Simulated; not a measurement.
## SnO2 monolayer (1T): optical mode 6 A2u to Bu against strain, fitted and tested on a withheld row

System: SnO2 monolayer (1T), 1 Sn and 2 O in the cell.

Method: DFT PBE, scalar-relativistic, plane waves, PAW; PAW set soft_1. Settings shared by all rows: cutoff 420 eV, 9×9×1 k-mesh. The width is clamped, so the contraction across the strain that a free sheet shows is left out. These are harmonic frequencies at zero temperature: anharmonic shifts, linewidths and thermal expansion are left out. Spin-orbit coupling is left out, which can matter for the heavy elements here. The starting cell was built on a prototype and not taken from a measurement. Only the zone centre was solved, so an instability at another wavevector cannot show here. In a sheet the LO-TO splitting vanishes at the zone centre, so no such term is missing here.

Optical modes are counted from below at rest and tracked from member to member by their patterns, and modes that stay within 0.3 cm⁻¹ of each other stand once; the cell is clamped and the atoms are relaxed.

Results; the value marked ? is withheld:

```
strain (%)  optical mode 6 A2u to Bu (cm⁻¹)
        -3                           546.29
        -2                                ?
        -1                           531.21
         0                           524.32
         1                           517.89
         2                           511.95
         3                           506.45
         4                           501.38
         5                           496.70
```

**Question.** Fit the rows given and predict the optical mode 6 A2u to Bu at strain = -2 %.

**Law.** A mode that keeps its pattern shifts smoothly with strain, linearly at first; a cubic holds the slope and its change. In symbols, ω = c0 + c1 x + c2 x² + c3 x³, x in %, with optical mode 6 A2u to Bu in cm⁻¹.

**Fit.** Least squares on 8 rows gives c0 = 524.323, c1 = -6.6339, c2 = 0.22723 and c3 = -9.7289e-4.

```
strain (%)  computed      fit  computed − fit
        -3    546.29  546.296          -0.006
        -1    531.21  531.185           0.025
         0    524.32  524.323          -0.003
         1    517.89  517.915          -0.025
         2    511.95  511.956          -0.006
         3    506.45  506.440           0.010
         4    501.38  501.361           0.019
         5    496.70  496.713          -0.013
```

At zero strain the mode shifts by -6.63 cm⁻¹, or -1.27 %, for each percent of strain.

**Prediction.** At strain = -2 % the law predicts 538.508 cm⁻¹. The computed value is 538.55 cm⁻¹, 0.042 above the prediction (under 0.1 % of it). The row lies between fitted rows, so this is an interpolation. The miss is 2.7 times the rms residual of the fit, 0.016.

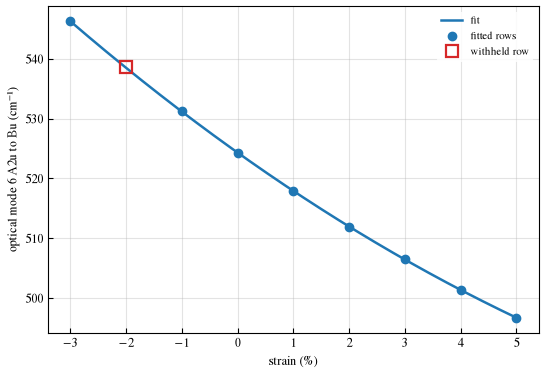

The rows, the fitted law and the withheld row.

Wall times in the study that this comes from, which may hold more runs than are used here (PBE, SnO2, 3 atoms, k-mesh 9×9×1, cutoff 420 eV), all on 4 threads of Arm Neoverse V2, shared host:

| run | runs | wall time |
| --- | --- | --- |
| cell relaxation | 3 | 2.6 to 8.3 s each |
| DFPT phonons | 9 | 18 to 30 s each |
| relaxation of atoms | 8 | 7.2 to 8.7 s each |

[Logs are printed without paths, hosts, clocks, repeated set-up lines and the standing remarks that a program may print on its own settings, such as how far it seeks lower states.]

[Hosts, paths, dates, database ids (printed as entryN), source tags and the programs' standing remarks are cut or masked in the printed files.]
